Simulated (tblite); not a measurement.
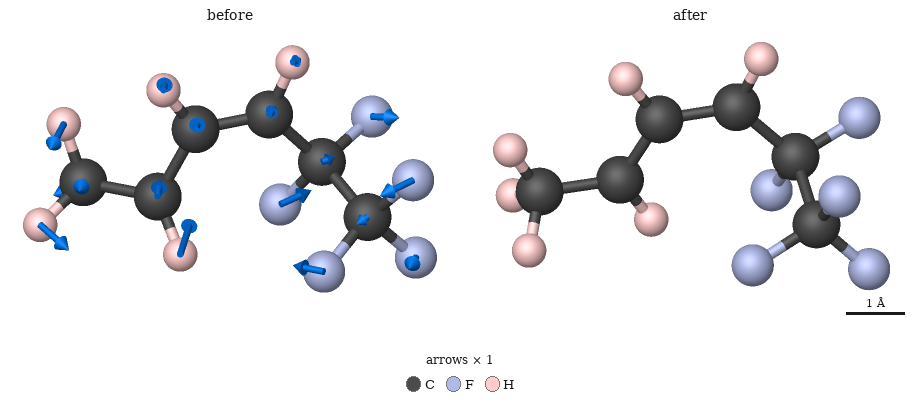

The structure of C₆H₆F₅ (charge +1) before (left) and after (right) a relaxation, at one scale. The blue arrows give the displacements, at their true length.

Style: ball-and-stick. Shown at a tilt.

All numbers below come from GFN2-xTB geometry optimisation, gas phase in tblite. 

What changed between the two?

Answer. Over 135 geometry steps the energy falls by 21.0 kcal/mol. An H atom moves most after the best rigid fit: 1.31 Å. By element the largest moves are H 1.31 Å, F 0.73 Å, C 0.52 Å. Near-neighbour distances that change, for instance: C–F 1.403 → 1.309 Å, C–C 1.507 → 1.593 Å, C–C 1.505 → 1.425 Å, C–F 1.401 → 1.336 Å. Among the angles between lasting bonds that change: H–C–H 110.9° → 99.3°, C–C–H 107.1° → 115.1°, C–C–C 116.3° → 123.2°. Among other motions, groups turn about C–C by about 55°.

The GFN2-xTB geometry optimisation behind this (17 atoms in its input) needed 0.9 s (wall time) on 2 threads of Intel Xeon Platinum 8488C, with a peak memory of 0.18 GiB. The host was shared, so the time is rough.
